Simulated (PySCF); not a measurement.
## Run report: C5H6GeN2, NMR shielding calculation

The run: NMR shielding calculation of C5H6GeN2. Method and program: GIAO PBE0/pcSseg-1 NMR shielding, non-relativistic, gas phase (PySCF 2.14.0).

The geometry comes from this level: GFN2-xTB. Figures and captions count atoms from 1; the log counts them from 0 in places.

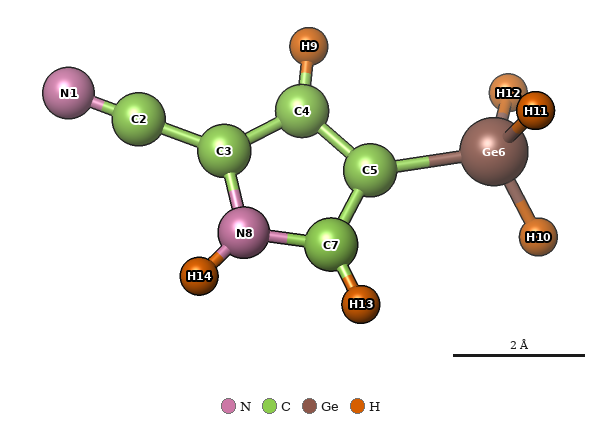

**Figure 1.** The structure (ball-and-stick view, seen at a tilt; atoms are numbered from 1 in the order of the input). Sticks mark near contacts.

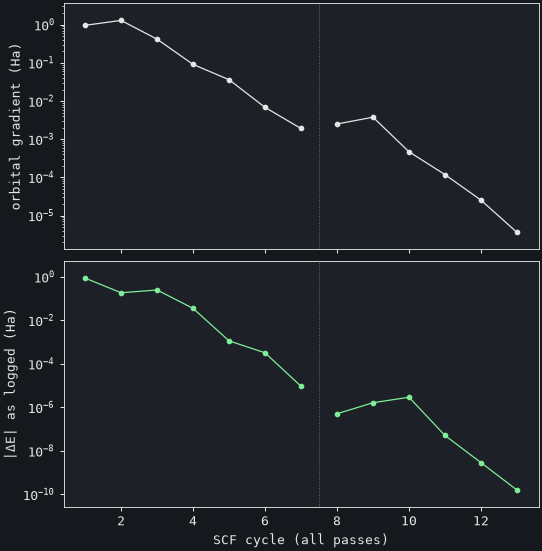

**Figure 2.** Convergence of the self-consistent field: orbital gradient and size of the energy change against the SCF cycle. The dotted line marks the change from a coarse to the final integration grid. The first 7 cycles use a coarse grid, the final grid takes over at cycle 8, and the field converges after 13 cycles in all.

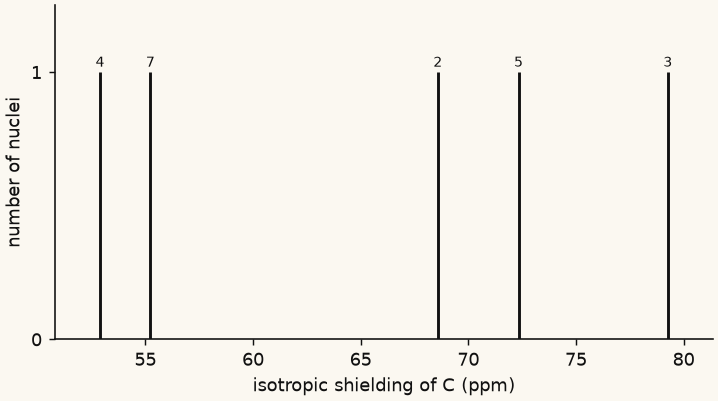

**Figure 3.** Isotropic shieldings of the carbon nuclei in this fixed geometry, labelled by atom number; shielding grows to the right, so chemical shift grows to the left. The least shielded is C4 (52.9 ppm), the most shielded C3 (79.3 ppm).

The input and output of the run follow.

**The input**
```
{"job": {"xc": "PBE0", "basis": "pcSseg-1", "kind": "nmr", "pop": false}, "charge": 0, "multiplicity": 1}
N     -3.886270     1.213093     0.859606
C     -2.854023     0.804007     0.565684
C     -1.595537     0.310174     0.210701
C     -0.339780     0.755578     0.576244
C      0.606501    -0.076121    -0.052803
Ge     2.530698     0.043034     0.083369
C     -0.113116    -1.001442    -0.780709
N     -1.431177    -0.767493    -0.619593
H     -0.130292     1.587450     1.220863
H      3.160797    -0.492711    -1.158860
H      3.047640    -0.748358     1.240533
H      2.944774     1.462667     0.271037
H      0.244394    -1.802587    -1.399041
H     -2.185288    -1.287764    -1.039196
```

The first line tells a small driver script what to run in PySCF; the rest is the geometry in Å.

Launch command:
```bash
OMP_NUM_THREADS=1 python <driver script> task.json out
```

**What the program printed**
```
coarse grid: 58392 points
cycle   1  E = -2379.6446459871  dE =  8.688e-01  |g| = 9.635e-01  |ddm| = 3.922e+00
cycle   2  E = -2379.4602963458  dE =  1.843e-01  |g| = 1.294e+00  |ddm| = 1.699e+00
cycle   3  E = -2379.7079836174  dE = -2.477e-01  |g| = 4.176e-01  |ddm| = 1.328e+00
cycle   4  E = -2379.7433651872  dE = -3.538e-02  |g| = 9.113e-02  |ddm| = 3.501e-01
cycle   5  E = -2379.7444999385  dE = -1.135e-03  |g| = 3.624e-02  |ddm| = 1.018e-01
cycle   6  E = -2379.7448216654  dE = -3.217e-04  |g| = 6.827e-03  |ddm| = 3.705e-02
cycle   7  E = -2379.7448309244  dE = -9.259e-06  |g| = 1.909e-03  |ddm| = 7.460e-03
final grid: 123296 points
cycle   8  E = -2379.7448382467  dE =  5.076e-07  |g| = 2.506e-03  |ddm| = 3.676e-03
cycle   9  E = -2379.7448366147  dE =  1.632e-06  |g| = 3.772e-03  |ddm| = 4.098e-03
cycle  10  E = -2379.7448395260  dE = -2.911e-06  |g| = 4.695e-04  |ddm| = 2.573e-03
cycle  11  E = -2379.7448395770  dE = -5.102e-08  |g| = 1.185e-04  |ddm| = 4.524e-04
cycle  12  E = -2379.7448395799  dE = -2.881e-09  |g| = 2.535e-05  |ddm| = 1.064e-04
cycle  13  E = -2379.7448395800  dE = -1.583e-10  |g| = 3.639e-06  |ddm| = 2.567e-05
converged SCF energy = -2379.7448395800

GIAO shielding tensors (ppm)
atom      isotropic    diamagn.    paramagn.     s11        s22        s33       span
  0 N      -55.832     340.712    -396.544   -236.400   -148.636    217.540    453.940
  1 C       68.582     256.389    -187.807    -47.426    -38.623    291.795    339.221
  2 C       79.266     253.910    -174.645     12.639     86.056    139.101    126.462
  3 C       52.891     250.099    -197.208    -35.912     42.098    152.489    188.400
  4 C       72.332     260.892    -188.559      5.531     40.730    170.735    165.204
  5 Ge    1586.643    2752.780   -1166.137   1521.872   1555.514   1682.542    160.670
  6 C       55.232     251.483    -196.251    -20.988     52.544    134.140    155.128
  7 N       84.516     328.379    -243.863     -8.204     92.276    169.477    177.681
  8 H       24.492      32.411      -7.919     21.240     24.284     27.951      6.711
  9 H       27.681      27.844      -0.163     20.439     23.226     39.379     18.940
 10 H       27.572      27.700      -0.128     21.023     22.240     39.454     18.431
 11 H       27.646      27.930      -0.284     20.447     23.194     39.296     18.849
 12 H       24.818      31.413      -6.595     20.494     26.375     27.584      7.090
 13 H       23.486      30.978      -7.492     17.642     23.836     28.981     11.339
```

**Key numbers**

```tsv
quantity	value
outcome	converged
total energy	−2379.744840 hartree
HOMO	−7.00 eV
LUMO	−0.86 eV
dipole moment	4.15 D
isotropic shielding, N	−55.8 to 84.5 ppm
isotropic shielding, C	52.9 to 79.3 ppm
isotropic shielding, Ge	1586.6 ppm
isotropic shielding, H	23.5 to 27.7 ppm
hardware	1 CPU thread, shared host
wall time	27 s
peak memory	0.92 GiB
```

Spin–orbit coupling is left out, which matters for the heavy atoms.

Hardware used: one thread of Arm Neoverse V1. The machine was shared with other jobs.
